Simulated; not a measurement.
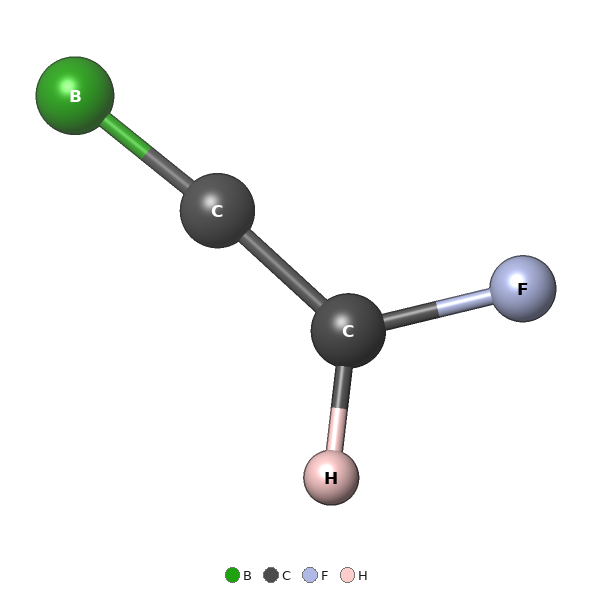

All atoms lie in one plane, which faces the viewer. Charge 0, doublet. The computed structure is the end point of a PBE-D4/def2-SVP optimisation. No frequency run is at hand to confirm it as a minimum.

> Which symmetry elements does this geometry have?

It has 1 mirror plane, so the point group is Cs. The group has 2 operations. The geometry is achiral, and symmetry allows a dipole moment.

Time and hardware: the calculation behind this (5 atoms in its input) needed 15 s of wall time on 2 threads of Intel Xeon Platinum 8259CL. The host was shared with other jobs. The program was a development build.
